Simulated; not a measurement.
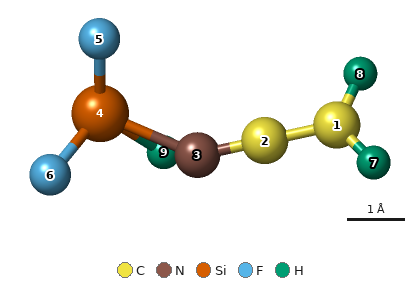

*The input geometry (ball-and-stick view, seen at a tilt; atoms are numbered from 1 in the order of the input).*

Bond lengths as drawn: C–C 1.31 Å, C–H 1.09 Å, C–N 1.23 Å, F–Si 1.62 to 1.63 Å, H–Si 1.68 Å and N–Si 1.88 Å.

## Run report: C2H3F2NSi, molecular dynamics (part 1 of 3)

System: C2H3F2NSi.
Method: RKS PBE0/def2-SVP.

It belongs to a series of runs on one base structure; here: dynamics from the highest image of the converged band. Figures and captions count atoms from 1; the log counts them from 0 in places.

## The input
```yaml
crystal:
  periodic: [false, false, false]
  atoms:
    - { symbol: C, position_ang: [-1.179837, -1.25053, 1.266124] }
    - { symbol: C, position_ang: [-0.548846, -0.640039, 0.29346] }
    - { symbol: "N", position_ang: [0.076414, -0.099676, -0.618758] }
    - { symbol: Si, position_ang: [1.370107, 1.198513, -1.029533] }
    - { symbol: F, position_ang: [1.219439, 2.370136, 0.087755] }
    - { symbol: F, position_ang: [0.751868, 1.856038, -2.378528] }
    - { symbol: H, position_ang: [-2.219681, -1.560641, 1.138195] }
    - { symbol: H, position_ang: [-0.677597, -1.437918, 2.219112] }
    - { symbol: H, position_ang: [1.296632, -0.482182, -0.994926] }
basis:
  gaussian: { orbitals: def2-SVP }
hamiltonian:
  xc: pbe0
md:
  timestep: 0.5
  n_steps: 200
  ensemble: nve
  temperature: 300.0
  initial_velocities: maxwell_boltzmann
  seed: 3987
```

Machine: 2 threads of Arm Neoverse V1, 24 GiB of memory available, shared host.

Command:
```bash
dft run input.yaml --threads 2 --pin off --max-ram 3072MiB --backend cpu --events-out ev --progress --plain --runs-dir out
```

## What the program printed
```
Engine: dft, aarch64-unknown-linux-gnu
Functional definition: PBE0
  parameter a = 0.25
  parameter kappa = 0.804
  parameter beta = 0.06672455060314922
  exchange = (1 - a)*pbe_x(kappa = kappa, mu = beta*pi^2/3) + a*exact_x
  correlation = pbe_c(beta = beta)
1101 factors; integrals over basis functions are off by at most 4.0e-4 eV
mean field evaluation 1: about -16894.3812 eV, gradient 5.7e1 eV
mean field evaluation 2: about -16885.6712 eV, gradient 8.2e1 eV
mean field evaluation 4: about -16901.2550 eV, gradient 4.9e0 eV
mean field evaluation 8: about -16901.3482 eV, gradient 1.9e-1 eV
mean field evaluation 16: about -16901.3482 eV, gradient 2.7e-5 eV
mean field -16901.34824903 eV, -621.1130920067 hartree, gradient 2.7e-5 eV, S^2 0.000000; 0 other end points of the search recorded, 0 dependent functions left out
the calculation of the forces begins
reference -16901.34827566 eV, -621.1130929852 hartree; 27, 27 occupied and 76, 76 virtual orbitals, 1101 factors
md step     0: t =     0.00 fs  T =   300.0 K  F+E_penalty+E_count = -16901.34824903 eV  E_kin = 0.271446 eV  conserved = -16901.07680304 eV  (29 SCF iters)
these checks for a lower state are left out or cut short: starts, cluster_reference, orbital_swaps, neighbouring_geometries, increment
1101 factors; integrals over basis functions are off by at most 3.8e-4 eV
mean field -16901.34177523 eV, -621.1128540988 hartree, gradient 9.3e-6 eV, S^2 0.000000; 0 other end points of the search recorded, 0 dependent functions left out
the calculation of the forces begins
reference -16901.34180186 eV, -621.1128550774 hartree; 27, 27 occupied and 76, 76 virtual orbitals, 1101 factors
md step     1: t =     0.50 fs  T =   293.0 K  F+E_penalty+E_count = -16901.34177523 eV  E_kin = 0.265079 eV  conserved = -16901.07669624 eV  (33 SCF iters)
[... from here on the SCF iterations and repeated set-up lines of each step are left out, up to the last step ...]
md step     2: t =     1.00 fs  T =   273.7 K  F+E_penalty+E_count = -16901.32402323 eV  E_kin = 0.247619 eV  conserved = -16901.07640454 eV  (34 SCF iters)
md step     3: t =     1.50 fs  T =   247.0 K  F+E_penalty+E_count = -16901.29951026 eV  E_kin = 0.223480 eV  conserved = -16901.07603039 eV  (34 SCF iters)
md step     4: t =     2.00 fs  T =   219.2 K  F+E_penalty+E_count = -16901.27401341 eV  E_kin = 0.198299 eV  conserved = -16901.07571458 eV  (35 SCF iters)
md step     5: t =     2.50 fs  T =   195.5 K  F+E_penalty+E_count = -16901.25243129 eV  E_kin = 0.176866 eV  conserved = -16901.07556553 eV  (34 SCF iters)
md step     6: t =     3.00 fs  T =   178.5 K  F+E_penalty+E_count = -16901.23713206 eV  E_kin = 0.161529 eV  conserved = -16901.07560266 eV  (34 SCF iters)
md step     7: t =     3.50 fs  T =   167.8 K  F+E_penalty+E_count = -16901.22762802 eV  E_kin = 0.151872 eV  conserved = -16901.07575552 eV  (35 SCF iters)
md step     8: t =     4.00 fs  T =   161.0 K  F+E_penalty+E_count = -16901.22160324 eV  E_kin = 0.145687 eV  conserved = -16901.07591661 eV  (34 SCF iters)
md step     9: t =     4.50 fs  T =   155.3 K  F+E_penalty+E_count = -16901.21653505 eV  E_kin = 0.140532 eV  conserved = -16901.07600269 eV  (34 SCF iters)
md step    10: t =     5.00 fs  T =   149.2 K  F+E_penalty+E_count = -16901.21100898 eV  E_kin = 0.135029 eV  conserved = -16901.07597989 eV  (34 SCF iters)
md step    11: t =     5.50 fs  T =   143.0 K  F+E_penalty+E_count = -16901.20528956 eV  E_kin = 0.129430 eV  conserved = -16901.07585985 eV  (34 SCF iters)
md step    12: t =     6.00 fs  T =   138.7 K  F+E_penalty+E_count = -16901.20119666 eV  E_kin = 0.125519 eV  conserved = -16901.07567755 eV  (34 SCF iters)
md step    13: t =     6.50 fs  T =   139.4 K  F+E_penalty+E_count = -16901.20156688 eV  E_kin = 0.126088 eV  conserved = -16901.07547924 eV  (34 SCF iters)
md step    14: t =     7.00 fs  T =   148.3 K  F+E_penalty+E_count = -16901.20950909 eV  E_kin = 0.134193 eV  conserved = -16901.07531586 eV  (35 SCF iters)
md step    15: t =     7.50 fs  T =   168.4 K  F+E_penalty+E_count = -16901.22758186 eV  E_kin = 0.152346 eV  conserved = -16901.07523537 eV  (34 SCF iters)
md step    16: t =     8.00 fs  T =   200.9 K  F+E_penalty+E_count = -16901.25703576 eV  E_kin = 0.181767 eV  conserved = -16901.07526848 eV  (33 SCF iters)
md step    17: t =     8.50 fs  T =   245.3 K  F+E_penalty+E_count = -16901.29735342 eV  E_kin = 0.221942 eV  conserved = -16901.07541105 eV  (30 SCF iters)
md step    18: t =     9.00 fs  T =   299.2 K  F+E_penalty+E_count = -16901.34634690 eV  E_kin = 0.270731 eV  conserved = -16901.07561550 eV  (33 SCF iters)
md step    19: t =     9.50 fs  T =   359.3 K  F+E_penalty+E_count = -16901.40093131 eV  E_kin = 0.325132 eV  conserved = -16901.07579937 eV  (33 SCF iters)
md step    20: t =    10.00 fs  T =   422.8 K  F+E_penalty+E_count = -16901.45842894 eV  E_kin = 0.382558 eV  conserved = -16901.07587054 eV  (34 SCF iters)
md step    21: t =    10.50 fs  T =   488.7 K  F+E_penalty+E_count = -16901.51799496 eV  E_kin = 0.442229 eV  conserved = -16901.07576547 eV  (34 SCF iters)
md step    22: t =    11.00 fs  T =   559.3 K  F+E_penalty+E_count = -16901.58158892 eV  E_kin = 0.506106 eV  conserved = -16901.07548319 eV  (34 SCF iters)
md step    23: t =    11.50 fs  T =   639.7 K  F+E_penalty+E_count = -16901.65395246 eV  E_kin = 0.578847 eV  conserved = -16901.07510502 eV  (34 SCF iters)
md step    24: t =    12.00 fs  T =   736.7 K  F+E_penalty+E_count = -16901.74133734 eV  E_kin = 0.666563 eV  conserved = -16901.07477479 eV  (35 SCF iters)
md step    25: t =    12.50 fs  T =   856.2 K  F+E_penalty+E_count = -16901.84932253 eV  E_kin = 0.774689 eV  conserved = -16901.07463339 eV  (35 SCF iters)
md step    26: t =    13.00 fs  T =  1001.2 K  F+E_penalty+E_count = -16901.98068047 eV  E_kin = 0.905932 eV  conserved = -16901.07474851 eV  (34 SCF iters)
md step    27: t =    13.50 fs  T =  1170.7 K  F+E_penalty+E_count = -16902.13433656 eV  E_kin = 1.059244 eV  conserved = -16901.07509244 eV  (34 SCF iters)
md step    28: t =    14.00 fs  T =  1359.6 K  F+E_penalty+E_count = -16902.30579016 eV  E_kin = 1.230216 eV  conserved = -16901.07557465 eV  (34 SCF iters)
md step    29: t =    14.50 fs  T =  1560.9 K  F+E_penalty+E_count = -16902.48848637 eV  E_kin = 1.412379 eV  conserved = -16901.07610773 eV  (34 SCF iters)
md step    30: t =    15.00 fs  T =  1766.7 K  F+E_penalty+E_count = -16902.67521902 eV  E_kin = 1.598577 eV  conserved = -16901.07664180 eV  (33 SCF iters)
md step    31: t =    15.50 fs  T =  1969.3 K  F+E_penalty+E_count = -16902.85902995 eV  E_kin = 1.781881 eV  conserved = -16901.07714882 eV  (34 SCF iters)
md step    32: t =    16.00 fs  T =  2161.8 K  F+E_penalty+E_count = -16903.03369122 eV  E_kin = 1.956084 eV  conserved = -16901.07760713 eV  (33 SCF iters)
md step    33: t =    16.50 fs  T =  2338.6 K  F+E_penalty+E_count = -16903.19401538 eV  E_kin = 2.116025 eV  conserved = -16901.07798993 eV  (32 SCF iters)
md step    34: t =    17.00 fs  T =  2495.3 K  F+E_penalty+E_count = -16903.33612084 eV  E_kin = 2.257842 eV  conserved = -16901.07827853 eV  (33 SCF iters)
md step    35: t =    17.50 fs  T =  2629.3 K  F+E_penalty+E_count = -16903.45749431 eV  E_kin = 2.379012 eV  conserved = -16901.07848260 eV  (29 SCF iters)
md step    36: t =    18.00 fs  T =  2738.7 K  F+E_penalty+E_count = -16903.55665938 eV  E_kin = 2.478022 eV  conserved = -16901.07863748 eV  (32 SCF iters)
md step    37: t =    18.50 fs  T =  2822.4 K  F+E_penalty+E_count = -16903.63255340 eV  E_kin = 2.553779 eV  conserved = -16901.07877486 eV  (34 SCF iters)
md step    38: t =    19.00 fs  T =  2879.2 K  F+E_penalty+E_count = -16903.68402422 eV  E_kin = 2.605129 eV  conserved = -16901.07889521 eV  (34 SCF iters)
md step    39: t =    19.50 fs  T =  2907.7 K  F+E_penalty+E_count = -16903.70986866 eV  E_kin = 2.630911 eV  conserved = -16901.07895777 eV  (34 SCF iters)
md step    40: t =    20.00 fs  T =  2907.3 K  F+E_penalty+E_count = -16903.70952636 eV  E_kin = 2.630628 eV  conserved = -16901.07889853 eV  (34 SCF iters)
md step    41: t =    20.50 fs  T =  2879.5 K  F+E_penalty+E_count = -16903.68413710 eV  E_kin = 2.605472 eV  conserved = -16901.07866497 eV  (34 SCF iters)
md step    42: t =    21.00 fs  T =  2828.3 K  F+E_penalty+E_count = -16903.63737924 eV  E_kin = 2.559118 eV  conserved = -16901.07826114 eV  (35 SCF iters)
md step    43: t =    21.50 fs  T =  2760.4 K  F+E_penalty+E_count = -16903.57542502 eV  E_kin = 2.497654 eV  conserved = -16901.07777074 eV  (35 SCF iters)
md step    44: t =    22.00 fs  T =  2683.8 K  F+E_penalty+E_count = -16903.50565871 eV  E_kin = 2.428317 eV  conserved = -16901.07734146 eV  (34 SCF iters)
md step    45: t =    22.50 fs  T =  2605.3 K  F+E_penalty+E_count = -16903.43446471 eV  E_kin = 2.357354 eV  conserved = -16901.07711118 eV  (35 SCF iters)
md step    46: t =    23.00 fs  T =  2528.7 K  F+E_penalty+E_count = -16903.36518098 eV  E_kin = 2.288055 eV  conserved = -16901.07712566 eV  (35 SCF iters)
md step    47: t =    23.50 fs  T =  2453.7 K  F+E_penalty+E_count = -16903.29744421 eV  E_kin = 2.220137 eV  conserved = -16901.07730731 eV  (35 SCF iters)
md step    48: t =    24.00 fs  T =  2377.1 K  F+E_penalty+E_count = -16903.22834575 eV  E_kin = 2.150835 eV  conserved = -16901.07751058 eV  (35 SCF iters)
md step    49: t =    24.50 fs  T =  2295.5 K  F+E_penalty+E_count = -16903.15461210 eV  E_kin = 2.077002 eV  conserved = -16901.07760997 eV  (35 SCF iters)
md step    50: t =    25.00 fs  T =  2207.0 K  F+E_penalty+E_count = -16903.07452333 eV  E_kin = 1.996967 eV  conserved = -16901.07755619 eV  (35 SCF iters)
md step    51: t =    25.50 fs  T =  2112.4 K  F+E_penalty+E_count = -16902.98873386 eV  E_kin = 1.911363 eV  conserved = -16901.07737129 eV  (35 SCF iters)
md step    52: t =    26.00 fs  T =  2014.6 K  F+E_penalty+E_count = -16902.89998833 eV  E_kin = 1.822870 eV  conserved = -16901.07711826 eV  (30 SCF iters)
md step    53: t =    26.50 fs  T =  1917.8 K  F+E_penalty+E_count = -16902.81217845 eV  E_kin = 1.735308 eV  conserved = -16901.07687073 eV  (35 SCF iters)
md step    54: t =    27.00 fs  T =  1826.3 K  F+E_penalty+E_count = -16902.72918921 eV  E_kin = 1.652491 eV  conserved = -16901.07669794 eV  (35 SCF iters)
md step    55: t =    27.50 fs  T =  1743.0 K  F+E_penalty+E_count = -16902.65378117 eV  E_kin = 1.577119 eV  conserved = -16901.07666197 eV  (35 SCF iters)
md step    56: t =    28.00 fs  T =  1668.6 K  F+E_penalty+E_count = -16902.58660722 eV  E_kin = 1.509798 eV  conserved = -16901.07680959 eV  (35 SCF iters)
md step    57: t =    28.50 fs  T =  1600.7 K  F+E_penalty+E_count = -16902.52549287 eV  E_kin = 1.448332 eV  conserved = -16901.07716132 eV  (35 SCF iters)
md step    58: t =    29.00 fs  T =  1533.5 K  F+E_penalty+E_count = -16902.46519002 eV  E_kin = 1.387500 eV  conserved = -16901.07769018 eV  (35 SCF iters)
md step    59: t =    29.50 fs  T =  1458.4 K  F+E_penalty+E_count = -16902.39788888 eV  E_kin = 1.319577 eV  conserved = -16901.07831192 eV  (34 SCF iters)
md step    60: t =    30.00 fs  T =  1365.8 K  F+E_penalty+E_count = -16902.31465461 eV  E_kin = 1.235771 eV  conserved = -16901.07888404 eV  (33 SCF iters)
md step    61: t =    30.50 fs  T =  1247.2 K  F+E_penalty+E_count = -16902.20775498 eV  E_kin = 1.128532 eV  conserved = -16901.07922308 eV  (34 SCF iters)
md step    62: t =    31.00 fs  T =  1099.1 K  F+E_penalty+E_count = -16902.07358631 eV  E_kin = 0.994451 eV  conserved = -16901.07913562 eV  (34 SCF iters)
md step    63: t =    31.50 fs  T =   925.2 K  F+E_penalty+E_count = -16901.91562654 eV  E_kin = 0.837149 eV  conserved = -16901.07847732 eV  (34 SCF iters)
md step    64: t =    32.00 fs  T =   739.7 K  F+E_penalty+E_count = -16901.74651666 eV  E_kin = 0.669302 eV  conserved = -16901.07721464 eV  (34 SCF iters)
md step    65: t =    32.50 fs  T =   566.8 K  F+E_penalty+E_count = -16901.58829753 eV  E_kin = 0.512816 eV  conserved = -16901.07548110 eV  (34 SCF iters)
md step    66: t =    33.00 fs  T =   438.0 K  F+E_penalty+E_count = -16901.46994072 eV  E_kin = 0.396320 eV  conserved = -16901.07362102 eV  (34 SCF iters)
md step    67: t =    33.50 fs  T =   386.2 K  F+E_penalty+E_count = -16901.42161762 eV  E_kin = 0.349438 eV  conserved = -16901.07218000 eV  (35 SCF iters)
md step    68: t =    34.00 fs  T =   435.8 K  F+E_penalty+E_count = -16901.46610307 eV  E_kin = 0.394341 eV  conserved = -16901.07176204 eV  (35 SCF iters)
md step    69: t =    34.50 fs  T =   593.5 K  F+E_penalty+E_count = -16901.60976472 eV  E_kin = 0.537055 eV  conserved = -16901.07270977 eV  (35 SCF iters)
md step    70: t =    35.00 fs  T =   843.2 K  F+E_penalty+E_count = -16901.83779188 eV  E_kin = 0.762966 eV  conserved = -16901.07482621 eV  (29 SCF iters)
md step    71: t =    35.50 fs  T =  1149.5 K  F+E_penalty+E_count = -16902.11750722 eV  E_kin = 1.040094 eV  conserved = -16901.07741359 eV  (33 SCF iters)
md step    72: t =    36.00 fs  T =  1469.0 K  F+E_penalty+E_count = -16902.40888306 eV  E_kin = 1.329219 eV  conserved = -16901.07966400 eV  (33 SCF iters)
md step    73: t =    36.50 fs  T =  1763.4 K  F+E_penalty+E_count = -16902.67660045 eV  E_kin = 1.595537 eV  conserved = -16901.08106373 eV  (32 SCF iters)
md step    74: t =    37.00 fs  T =  2007.3 K  F+E_penalty+E_count = -16902.89781388 eV  E_kin = 1.816279 eV  conserved = -16901.08153458 eV  (33 SCF iters)
md step    75: t =    37.50 fs  T =  2190.8 K  F+E_penalty+E_count = -16903.06356524 eV  E_kin = 1.982265 eV  conserved = -16901.08130061 eV  (33 SCF iters)
md step    76: t =    38.00 fs  T =  2315.3 K  F+E_penalty+E_count = -16903.17563262 eV  E_kin = 2.094945 eV  conserved = -16901.08068733 eV  (33 SCF iters)
md step    77: t =    38.50 fs  T =  2389.2 K  F+E_penalty+E_count = -16903.24174031 eV  E_kin = 2.161761 eV  conserved = -16901.07997931 eV  (32 SCF iters)
md step    78: t =    39.00 fs  T =  2422.5 K  F+E_penalty+E_count = -16903.27130028 eV  E_kin = 2.191948 eV  conserved = -16901.07935260 eV  (33 SCF iters)
md step    79: t =    39.50 fs  T =  2424.6 K  F+E_penalty+E_count = -16903.27272348 eV  E_kin = 2.193851 eV  conserved = -16901.07887292 eV  (33 SCF iters)
md step    80: t =    40.00 fs  T =  2402.6 K  F+E_penalty+E_count = -16903.25244667 eV  E_kin = 2.173940 eV  conserved = -16901.07850691 eV  (33 SCF iters)
md step    81: t =    40.50 fs  T =  2362.1 K  F+E_penalty+E_count = -16903.21545840 eV  E_kin = 2.137301 eV  conserved = -16901.07815742 eV  (33 SCF iters)
md step    82: t =    41.00 fs  T =  2308.8 K  F+E_penalty+E_count = -16903.16675292 eV  E_kin = 2.089030 eV  conserved = -16901.07772267 eV  (33 SCF iters)
md step    83: t =    41.50 fs  T =  2249.8 K  F+E_penalty+E_count = -16903.11281054 eV  E_kin = 2.035646 eV  conserved = -16901.07716492 eV  (33 SCF iters)
md step    84: t =    42.00 fs  T =  2194.4 K  F+E_penalty+E_count = -16903.06205795 eV  E_kin = 1.985496 eV  conserved = -16901.07656237 eV  (33 SCF iters)
md step    85: t =    42.50 fs  T =  2152.3 K  F+E_penalty+E_count = -16903.02357209 eV  E_kin = 1.947476 eV  conserved = -16901.07609624 eV  (34 SCF iters)
md step    86: t =    43.00 fs  T =  2131.2 K  F+E_penalty+E_count = -16903.00431219 eV  E_kin = 1.928370 eV  conserved = -16901.07594223 eV  (33 SCF iters)
md step    87: t =    43.50 fs  T =  2133.4 K  F+E_penalty+E_count = -16903.00646903 eV  E_kin = 1.930325 eV  conserved = -16901.07614417 eV  (34 SCF iters)
md step    88: t =    44.00 fs  T =  2155.4 K  F+E_penalty+E_count = -16903.02681087 eV  E_kin = 1.950238 eV  conserved = -16901.07657336 eV  (30 SCF iters)
md step    89: t =    44.50 fs  T =  2190.0 K  F+E_penalty+E_count = -16903.05860694 eV  E_kin = 1.981593 eV  conserved = -16901.07701403 eV  (34 SCF iters)
md step    90: t =    45.00 fs  T =  2229.8 K  F+E_penalty+E_count = -16903.09487170 eV  E_kin = 2.017575 eV  conserved = -16901.07729686 eV  (33 SCF iters)
md step    91: t =    45.50 fs  T =  2269.7 K  F+E_penalty+E_count = -16903.13100132 eV  E_kin = 2.053635 eV  conserved = -16901.07736680 eV  (34 SCF iters)
md step    92: t =    46.00 fs  T =  2308.1 K  F+E_penalty+E_count = -16903.16572126 eV  E_kin = 2.088449 eV  conserved = -16901.07727184 eV  (34 SCF iters)
md step    93: t =    46.50 fs  T =  2346.7 K  F+E_penalty+E_count = -16903.20044595 eV  E_kin = 2.123333 eV  conserved = -16901.07711299 eV  (34 SCF iters)
md step    94: t =    47.00 fs  T =  2388.0 K  F+E_penalty+E_count = -16903.23775266 eV  E_kin = 2.160750 eV  conserved = -16901.07700265 eV  (34 SCF iters)
md step    95: t =    47.50 fs  T =  2434.3 K  F+E_penalty+E_count = -16903.27962049 eV  E_kin = 2.202579 eV  conserved = -16901.07704184 eV  (34 SCF iters)
md step    96: t =    48.00 fs  T =  2485.0 K  F+E_penalty+E_count = -16903.32582863 eV  E_kin = 2.248521 eV  conserved = -16901.07730797 eV  (33 SCF iters)
md step    97: t =    48.50 fs  T =  2536.3 K  F+E_penalty+E_count = -16903.37273503 eV  E_kin = 2.294892 eV  conserved = -16901.07784341 eV  (33 SCF iters)
md step    98: t =    49.00 fs  T =  2579.5 K  F+E_penalty+E_count = -16903.41261655 eV  E_kin = 2.333970 eV  conserved = -16901.07864676 eV  (33 SCF iters)
md step    99: t =    49.50 fs  T =  2601.7 K  F+E_penalty+E_count = -16903.43373640 eV  E_kin = 2.354077 eV  conserved = -16901.07965899 eV  (33 SCF iters)
md step   100: t =    50.00 fs  T =  2586.8 K  F+E_penalty+E_count = -16903.42132516 eV  E_kin = 2.340577 eV  conserved = -16901.08074782 eV  (33 SCF iters)
md step   101: t =    50.50 fs  T =  2517.6 K  F+E_penalty+E_count = -16903.35966546 eV  E_kin = 2.277963 eV  conserved = -16901.08170265 eV  (33 SCF iters)
md step   102: t =    51.00 fs  T =  2379.6 K  F+E_penalty+E_count = -16903.23536917 eV  E_kin = 2.153136 eV  conserved = -16901.08223295 eV  (33 SCF iters)
md step   103: t =    51.50 fs  T =  2165.9 K  F+E_penalty+E_count = -16903.04176364 eV  E_kin = 1.959751 eV  conserved = -16901.08201259 eV  (32 SCF iters)
md step   104: t =    52.00 fs  T =  1882.0 K  F+E_penalty+E_count = -16902.78365625 eV  E_kin = 1.702855 eV  conserved = -16901.08080171 eV  (33 SCF iters)
md step   105: t =    52.50 fs  T =  1549.5 K  F+E_penalty+E_count = -16902.48064405 eV  E_kin = 1.402010 eV  conserved = -16901.07863427 eV  (33 SCF iters)
md step   106: t =    53.00 fs  T =  1205.1 K  F+E_penalty+E_count = -16902.16632618 eV  E_kin = 1.090374 eV  conserved = -16901.07595192 eV  (33 SCF iters)
md step   107: t =    53.50 fs  T =   893.0 K  F+E_penalty+E_count = -16901.88152294 eV  E_kin = 0.807968 eV  conserved = -16901.07355479 eV  (30 SCF iters)
```

The PBE0/def2-SVP dynamics run behind this (9 atoms in its input) took 8.1 min on 2 threads of Arm Neoverse V1. The machine was shared, and the program was a development build.
